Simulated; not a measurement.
# Geometry relaxation of MoS$_{2}$ (part 1 of 3)

- system: MoS$_{2}$ (slab, 6 atoms in the cell)
- method: DFT PBE+D3(BJ), scalar-relativistic, plane waves, PAW, PAW set soft_1, no spin polarisation

The input holds or restrains some coordinates. Forces given for the steps count only the free coordinates. Figures and captions count atoms from 1; the log counts them from 0 in places.

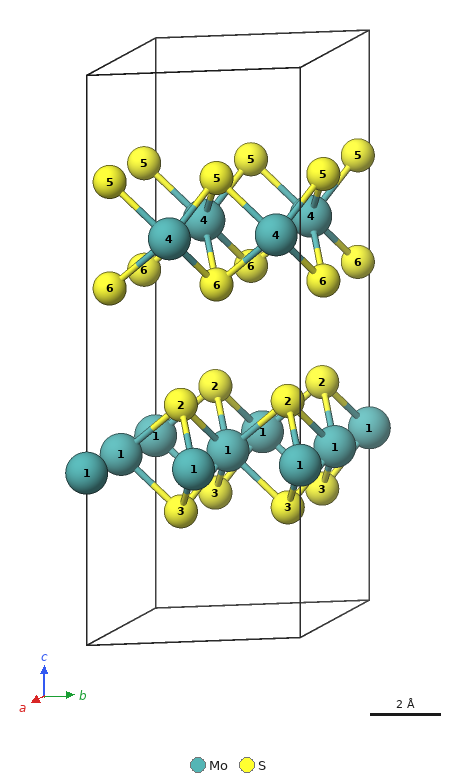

*The structure as given in the input (ball-and-stick view of the 2 × 2 repeat of the cell, with the vacuum cut short, seen slightly off an axis; atoms are numbered from 1 in the order of the input). An atom can appear more than once, as a periodic image.*

Results in brief:

- outcome: converged under the restraints of the input
- electrons treated: 52
- free energy: −13527.8226 eV
- work function, top face: 4.86 eV
- work function, bottom face: 4.86 eV
- Fermi energy: 3.592 eV
- gap on the k-point mesh: 1.41 eV
- final volume: 204.78 Å³
- work function (upper face): 4.86 eV
- largest force (length of the vector) at the end, held atoms and coordinates included: 0.051 eV/Å
- hardware: 1 thread of Intel Xeon (Sapphire Rapids), 32 GiB of memory available, shared host
- wall time: 1.7 min
- peak memory: 0.57 GiB

The input:
```yaml
crystal:
  lattice:
    - [3.1540358824, 0.0, 0.0]
    - [-1.5770179412, 2.7314751986, 0.0]
    - [0.0, 0.0, 23.7698271232]
  atoms:
    - { symbol: Mo, position: [0.0, 0.0, 0.2552513516] }
    - { symbol: S, position: [0.3333333333, 0.6666666667, 0.3211176775] }
    - { symbol: S, position: [0.3333333333, 0.6666666667, 0.1893156385] }
    - { symbol: Mo, position: [0.6666666667, 1.6666666667, 0.5341699844] }
    - { symbol: S, position: [0.3333333333, 1.0, 0.6001053746] }
    - { symbol: S, position: [0.3333333333, 1.0, 0.468303503] }
basis:
  ecutwfc: 420
kpoints:
  mp_grid: { grid: [9, 9, 1] }
hamiltonian:
  xc: pbe
  pseudopotentials: { kind: paw, paw: { folder: soft_1 } }
  dispersion: d3bj
scf:
  occupations: { method: gaussian, width: 0.05 }
output:
  forces: true
  eigenvalues: true
relax:
  adjacent_minimum: "off"
  f_tol: 0.003
  max_steps: 20
  constraints: [{ site: 2 }, { sites: [0, 1, 3, 4, 5], fix: xy }]
efield:
  axis: 3
  dipole_correction: true
  ramp_width: 0.04
```

Launch command:
```bash
dft run input.yaml --threads 1 --pin off --max-ram 3072MiB --backend cpu --events-out ev --progress --plain --runs-dir out
```

What the program printed:
```
Engine: dft, x86_64-unknown-linux-gnu
Pseudopotentials: kind: paw
Pseudopotential: Mo, paw, valence charge 14, recommended cutoff 420 eV (normal), [file]
Pseudopotential: S, paw, valence charge 6, recommended cutoff 420 eV (normal), [file]
Functional definition: PBE
  parameter kappa = 0.804
  parameter beta = 0.06672455060314922
  exchange = pbe_x(kappa = kappa, mu = beta*pi^2/3)
  correlation = pbe_c(beta = beta)
Crystal: 6 atoms, lattice volume = 204.781 Å³
Basis set: ecut = 420 eV, 3943 PW (Γ), exchange–correlation on 48×48×320 points (8 copies of the dense FFT grid, shifted against one another)
Bands: 32, of which v1, the nominal top of the filled ones, is band 26 counted from 1 (25 counted from 0)
Symmetry: 1 space group operations
k-points: 41 of 81 (time reversal used)
Non-local potential: Mo, projectors of the file, l = 0: 3, l = 1: 2, l = 2: 2, l = 3: 1
Non-local potential: S, projectors of the file, l = 0: 2, l = 1: 2, l = 2: 1
PAW form: soft (Blöchl's): semilocal exchange-correlation on the pseudo side does not see the compensation charge
PAW one-centre angular grid: Mo, 590 points (default); XC on 64 Gauss nodes
PAW one-centre angular grid: S, 110 points (default); XC on 64 Gauss nodes
Initial density: superposition of atomic densities (neutral atoms: chi_scale 0, normalization atom)
Initial wavefunctions: pseudopotential atomic-orbital guess
Functional: x = pbe(κ = 0.804, μ = 0.2195149727645171), c = pbe(β = 0.06672455060314922)
SCF iter   1: F=—  HF=-13530.692758 eV  |F-HF|=—  |Δ(HF+E_count)|=         —  Δρ=6.38e-2  dr2=1.28e1  ethr=3.10e-3  p=0.000 e·Å  D=1.43e-6 V/Å  ΔV_dip=-0.00 eV  dr2_dipole=4.25e-12  V_vac-E_F(+/−)=5.17/5.17 eV  ⟨swp⟩=10.9  Hψ=8150  notcnv=0
efield: sawtooth ramp at fractional position 0.8747 (placed from the atoms, in the widest stretch of the axis that holds none; the zero of the levels goes with the place), width 0.0400; the density the first Hamiltonian is built on has a dipole p = 0.000 e·Å; the dipole correction subtracts the counter field D = 1.43e-6 V/Å, which shifts the + side's vacuum level by -0.00 eV against the − side's; the planar-averaged density in the ramp window peaks in size at 2.3e-6 e/Å³
preconditioner: auto → none  [insulator: Δε(μ)=1.564 eV  Ē_g=8.633 eV  σ=0.050 eV  W_gap=1.00  n_scr=16 (ndim 8)  ℏωp=15.6 eV  f_vac=0.445  D(μ)=0.00/eV (n_scr^D=0)  ε∞_Penn≈4.3]
SCF iter   2: F=—  HF=-13533.841605 eV  |F-HF|=—  |Δ(HF+E_count)|=    3.15e0  Δρ=9.10e-2  dr2=4.83e1  ethr=3.10e-3  p=0.000 e·Å  D=5.64e-8 V/Å  ΔV_dip=-0.00 eV  dr2_dipole=1.91e-9  V_vac-E_F(+/−)=7.59/7.59 eV  ⟨swp⟩=4.7  Hψ=3935  notcnv=0  defer=79  recentre
preconditioner: auto → LDOS  [insulator: Δε(μ)=0.112 eV  Ē_g=7.143 eV  σ=0.050 eV  W_gap=0.89  n_scr=16 (ndim 8)  ℏωp=15.6 eV  f_vac=0.450  D(μ)=0.54/eV (n_scr^D=4)  ε∞_Penn≈5.8  β→1.0]
SCF iter   3: F=—  HF=-13528.541190 eV  |F-HF|=—  |Δ(HF+E_count)|=    5.30e0  Δρ=3.43e-2  dr2=4.15e0  ethr=3.10e-3  p=0.001 e·Å  D=4.55e-4 V/Å  ΔV_dip=-0.01 eV  dr2_dipole=1.27e-5  V_vac-E_F(+/−)=4.72/4.73 eV  ⟨swp⟩=4.5  Hψ=3726  notcnv=0  defer=67
SCF iter   4: F=—  HF=-13527.851168 eV  |F-HF|=—  |Δ(HF+E_count)|=   6.90e-1  Δρ=6.40e-3  dr2=4.47e-1  ethr=3.10e-3  p=-0.003 e·Å  D=-2.85e-3 V/Å  ΔV_dip=0.07 eV  dr2_dipole=5.39e-4  V_vac-E_F(+/−)=5.41/5.35 eV  ⟨swp⟩=3.6  Hψ=2804  notcnv=0  defer=76
SCF iter   5: F=—  HF=-13527.994634 eV  |F-HF|=—  |Δ(HF+E_count)|=   1.43e-1  Δρ=9.19e-3  dr2=2.07e0  ethr=8.60e-4  p=0.007 e·Å  D=6.13e-3 V/Å  ΔV_dip=-0.15 eV  dr2_dipole=2.78e-3  V_vac-E_F(+/−)=4.32/4.46 eV  ⟨swp⟩=5.0  Hψ=2919  notcnv=0  defer=79  recentre
SCF iter   6: F=—  HF=-13527.810366 eV  |F-HF|=—  |Δ(HF+E_count)|=   1.84e-1  Δρ=1.38e-3  dr2=6.26e-3  ethr=8.60e-4  p=-0.000 e·Å  D=-2.82e-4 V/Å  ΔV_dip=0.01 eV  dr2_dipole=1.89e-6  V_vac-E_F(+/−)=4.96/4.95 eV  ⟨swp⟩=3.9  Hψ=2384  notcnv=0  defer=72
SCF iter   7: F=—  HF=-13527.809174 eV  |F-HF|=—  |Δ(HF+E_count)|=   1.19e-3  Δρ=3.51e-4  dr2=4.76e-4  ethr=1.20e-5  p=0.001 e·Å  D=7.54e-4 V/Å  ΔV_dip=-0.02 eV  dr2_dipole=5.35e-5  V_vac-E_F(+/−)=4.93/4.95 eV  ⟨swp⟩=3.5  Hψ=2986  notcnv=0  defer=72
SCF iter   8: F=—  HF=-13527.809497 eV  |F-HF|=—  |Δ(HF+E_count)|=   3.23e-4  Δρ=4.49e-4  dr2=2.48e-3  ethr=9.15e-7  p=-0.004 e·Å  D=-3.81e-3 V/Å  ΔV_dip=0.09 eV  dr2_dipole=1.07e-3  V_vac-E_F(+/−)=4.99/4.90 eV  ⟨swp⟩=3.5  Hψ=2801  notcnv=0  defer=72
SCF iter   9: F=—  HF=-13527.809228 eV  |F-HF|=—  |Δ(HF+E_count)|=   2.69e-4  Δρ=2.02e-4  dr2=3.54e-4  ethr=9.15e-7  p=0.001 e·Å  D=1.26e-3 V/Å  ΔV_dip=-0.03 eV  dr2_dipole=1.10e-4  V_vac-E_F(+/−)=4.91/4.94 eV  ⟨swp⟩=2.3  Hψ=1886  notcnv=0  defer=72
SCF iter  10: F=—  HF=-13527.809183 eV  |F-HF|=—  |Δ(HF+E_count)|=   4.57e-5  Δρ=7.47e-5  dr2=1.52e-5  ethr=6.80e-7  p=-0.000 e·Å  D=-9.23e-6 V/Å  ΔV_dip=0.00 eV  dr2_dipole=1.04e-7  V_vac-E_F(+/−)=4.92/4.92 eV  ⟨swp⟩=2.1  Hψ=1714  notcnv=0  defer=72
SCF iter  11: F=—  HF=-13527.809092 eV  |F-HF|=—  |Δ(HF+E_count)|=   9.11e-5  Δρ=4.27e-5  dr2=1.30e-6  ethr=2.93e-8  p=0.000 e·Å  D=9.59e-6 V/Å  ΔV_dip=-0.00 eV  dr2_dipole=1.27e-8  V_vac-E_F(+/−)=4.92/4.92 eV  ⟨swp⟩=2.1  Hψ=1969  notcnv=0  defer=71
iter 12 did not close the SCF: its close was put off until two iterations running show no level that it waits for move by more than its bar (scf_convergence_deferred on its scf_iter line)
SCF iter  12: F=-13527.809094 eV  HF=-13527.809094 eV  |F-HF|=2.24e-7  |Δ(HF+E_count)|=   2.22e-6  Δρ=1.12e-5  dr2=1.10e-7  ethr=4.33e-10  p=-0.000 e·Å  D=-3.89e-6 V/Å  ΔV_dip=0.00 eV  dr2_dipole=4.86e-9  V_vac-E_F(+/−)=4.92/4.92 eV  ⟨swp⟩=13.6  Hψ=7912  notcnv=0
iter 13 did not close the SCF: its close was put off until two iterations running show no level that it waits for move by more than its bar (scf_convergence_deferred on its scf_iter line)
SCF iter  13: F=-13527.809094 eV  HF=-13527.809094 eV  |F-HF|=5.06e-9  |Δ(HF+E_count)|=   2.66e-7  Δρ=2.19e-6  dr2=5.61e-9  ethr=2.12e-10  p=0.000 e·Å  D=4.60e-7 V/Å  ΔV_dip=-0.00 eV  dr2_dipole=3.37e-10  V_vac-E_F(+/−)=4.92/4.92 eV  ⟨swp⟩=3.0  Hψ=4883  notcnv=0
SCF iter  14: F=-13527.809094 eV  HF=-13527.809094 eV  |F-HF|=5.26e-10  |Δ(HF+E_count)|=   6.85e-9  Δρ=5.21e-7  dr2=6.24e-10  ethr=1.08e-11  p=0.000 e·Å  D=3.58e-7 V/Å  ΔV_dip=-0.00 eV  dr2_dipole=2.76e-12  V_vac-E_F(+/−)=4.92/4.92 eV  ⟨swp⟩=2.0  Hψ=3978  notcnv=0
SCF 1 converged in 14 iterations: F = -13527.809094 eV  dr2 = 6.24e-10
  greatest PAW one-centre occupation: 0.999 electrons in one spin orbital (limit 2), on the Mo atom at site 3 (counted from 0), in its partial waves of l = 0
relax step   1: F+E_penalty+E_count = -13527.80909401 eV  Δ(F+E_penalty+E_count) = +0.000e0 eV  max|allowed force component| = 6.587e-2 eV/Å  Δτ_max = 0.0000 Å  (14 SCF iters, dr2 threshold 2.25e-7 eV, accepted)
Initial density: handed on by an earlier stage of this run
Initial wavefunctions: those handed on with the density
iter 1 solved again at ethr=4.62e-4 eV; its pass at ethr=3.10e-3 eV (dr2=2.40e-1 eV) is discarded
SCF iter   1: F=—  HF=-13527.863739 eV  |F-HF|=—  |Δ(HF+E_count)|=         —  Δρ=1.27e-2  dr2=2.42e-1  ethr=4.62e-4  p=-0.000 e·Å  D=-1.14e-6 V/Å  ΔV_dip=0.00 eV  dr2_dipole=6.18e-3  V_vac-E_F(+/−)=4.87/4.87 eV  ⟨swp⟩=1.4  Hψ=6305  notcnv=0  defer=63
efield: sawtooth ramp at fractional position 0.8747 (handed on by an earlier solve), width 0.0400; the density the first Hamiltonian is built on has a dipole p = -0.000 e·Å; the dipole correction subtracts the counter field D = -1.14e-6 V/Å, which shifts the + side's vacuum level by +0.00 eV against the − side's; the planar-averaged density in the ramp window peaks in size at 4.5e-7 e/Å³
preconditioner: auto → none  [insulator: Δε(μ)=1.490 eV  Ē_g=7.769 eV  σ=0.050 eV  W_gap=1.00  n_scr=16 (ndim 8)  ℏωp=15.6 eV  f_vac=0.462  D(μ)=0.00/eV (n_scr^D=0)  ε∞_Penn≈5.0]
SCF iter   2: F=—  HF=-13527.907915 eV  |F-HF|=—  |Δ(HF+E_count)|=   4.42e-2  Δρ=7.39e-3  dr2=8.27e-1  ethr=4.62e-4  p=0.059 e·Å  D=5.22e-2 V/Å  ΔV_dip=-1.24 eV  dr2_dipole=1.71e-1  V_vac-E_F(+/−)=4.09/5.33 eV  ⟨swp⟩=4.4  Hψ=3654  notcnv=0  defer=58  recentre
SCF iter   3: F=—  HF=-13527.876695 eV  |F-HF|=—  |Δ(HF+E_count)|=   3.12e-2  Δρ=9.84e-3  dr2=5.18e-1  ethr=4.62e-4  p=-0.035 e·Å  D=-3.06e-2 V/Å  ΔV_dip=0.73 eV  dr2_dipole=9.59e-2  V_vac-E_F(+/−)=5.48/4.75 eV  ⟨swp⟩=4.0  Hψ=3549  notcnv=0  defer=61
SCF iter   4: F=—  HF=-13527.821825 eV  |F-HF|=—  |Δ(HF+E_count)|=   5.49e-2  Δρ=4.59e-3  dr2=2.35e-2  ethr=4.62e-4  p=0.006 e·Å  D=5.43e-3 V/Å  ΔV_dip=-0.13 eV  dr2_dipole=3.61e-4  V_vac-E_F(+/−)=4.76/4.89 eV  ⟨swp⟩=4.1  Hψ=3573  notcnv=0  defer=68
SCF iter   5: F=—  HF=-13527.820944 eV  |F-HF|=—  |Δ(HF+E_count)|=   8.82e-4  Δρ=1.92e-3  dr2=4.30e-3  ethr=4.52e-5  p=-0.001 e·Å  D=-1.32e-3 V/Å  ΔV_dip=0.03 eV  dr2_dipole=2.48e-4  V_vac-E_F(+/−)=4.88/4.85 eV  ⟨swp⟩=2.5  Hψ=2424  notcnv=0  defer=68
SCF iter   6: F=—  HF=-13527.821770 eV  |F-HF|=—  |Δ(HF+E_count)|=   8.27e-4  Δρ=1.06e-3  dr2=1.30e-2  ethr=8.27e-6  p=0.007 e·Å  D=5.96e-3 V/Å  ΔV_dip=-0.14 eV  dr2_dipole=2.81e-3  V_vac-E_F(+/−)=4.88/5.02 eV  ⟨swp⟩=2.9  Hψ=2614  notcnv=0  defer=69  recentre
SCF iter   7: F=—  HF=-13527.820493 eV  |F-HF|=—  |Δ(HF+E_count)|=   1.28e-3  Δρ=3.76e-4  dr2=2.54e-4  ethr=8.27e-6  p=-0.000 e·Å  D=-3.16e-4 V/Å  ΔV_dip=0.01 eV  dr2_dipole=1.63e-7  V_vac-E_F(+/−)=4.89/4.89 eV  ⟨swp⟩=2.2  Hψ=1825  notcnv=0  defer=68
SCF iter   8: F=—  HF=-13527.820321 eV  |F-HF|=—  |Δ(HF+E_count)|=   1.72e-4  Δρ=1.79e-4  dr2=3.25e-5  ethr=4.88e-7  p=-0.000 e·Å  D=-1.10e-4 V/Å  ΔV_dip=0.00 eV  dr2_dipole=1.35e-8  V_vac-E_F(+/−)=4.88/4.88 eV  ⟨swp⟩=2.6  Hψ=2128  notcnv=0  defer=70
SCF iter   9: F=—  HF=-13527.820326 eV  |F-HF|=—  |Δ(HF+E_count)|=   4.52e-6  Δρ=7.64e-5  dr2=2.79e-5  ethr=6.24e-8  p=-0.000 e·Å  D=-1.05e-4 V/Å  ΔV_dip=0.00 eV  dr2_dipole=3.33e-7  V_vac-E_F(+/−)=4.88/4.88 eV  ⟨swp⟩=2.0  Hψ=1981  notcnv=0  defer=67
SCF iter  10: F=—  HF=-13527.820323 eV  |F-HF|=—  |Δ(HF+E_count)|=   2.39e-6  Δρ=4.36e-5  dr2=7.40e-6  ethr=5.36e-8  p=-0.000 e·Å  D=-4.45e-5 V/Å  ΔV_dip=0.00 eV  dr2_dipole=5.81e-8  V_vac-E_F(+/−)=4.88/4.88 eV  ⟨swp⟩=2.0  Hψ=1737  notcnv=0  defer=67
SCF iter  11: F=—  HF=-13527.820323 eV  |F-HF|=—  |Δ(HF+E_count)|=   7.50e-7  Δρ=1.85e-5  dr2=7.70e-7  ethr=1.42e-8  p=-0.000 e·Å  D=-5.32e-5 V/Å  ΔV_dip=0.00 eV  dr2_dipole=3.93e-9  V_vac-E_F(+/−)=4.88/4.88 eV  ⟨swp⟩=2.1  Hψ=1717  notcnv=0  defer=67
SCF iter  12: F=-13527.820323 eV  HF=-13527.820323 eV  |F-HF|=1.68e-8  |Δ(HF+E_count)|=   5.43e-8  Δρ=5.63e-6  dr2=4.16e-8  ethr=5.22e-10  p=-0.000 e·Å  D=-4.84e-5 V/Å  ΔV_dip=0.00 eV  dr2_dipole=8.62e-12  V_vac-E_F(+/−)=4.88/4.88 eV  ⟨swp⟩=14.0  Hψ=6752  notcnv=0
SCF 2 converged in 12 iterations: F = -13527.820323 eV  dr2 = 4.16e-8
relax step   2: F+E_penalty+E_count = -13527.82032264 eV  Δ(F+E_penalty+E_count) = -1.123e-2 eV  max|allowed force component| = 7.337e-2 eV/Å  Δτ_max = 0.1928 Å  (12 SCF iters, dr2 threshold 2.71e-7 eV, accepted)
```
